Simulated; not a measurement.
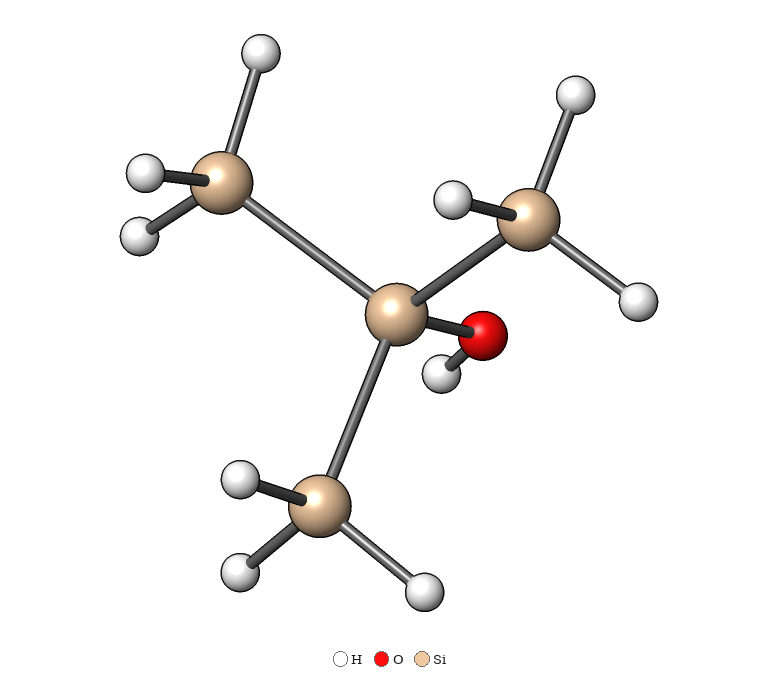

Sticks follow a distance rule. Harmonic vibrations computed with RKS PBE0-D4/def2-TZVP at a stationary point of the same level.

### Is this a minimum or a saddle point?

A minimum: no imaginary frequency, and the lowest mode lies at 70 cm⁻¹.

### List the wavenumbers.

39 modes: 70, 79, 83, 95, 96, 107, 167, 171, 220, 334, 405, 412, 439, 508, 511, 541, 561, 563, 810, 852, 853, 885, 904, 926, 933, 933, 936, 937, 947, 2198, 2202, 2211, 2212, 2216, 2219, 2220, 2224, 2227, 3907 cm⁻¹.

Run time: the PBE0-D4/def2-TZVP vibrational analysis behind this needed 2.3 min (wall time) on one NVIDIA H100 GPU, with 4 threads of AMD EPYC 7R13. Shared host and GPU; development build.
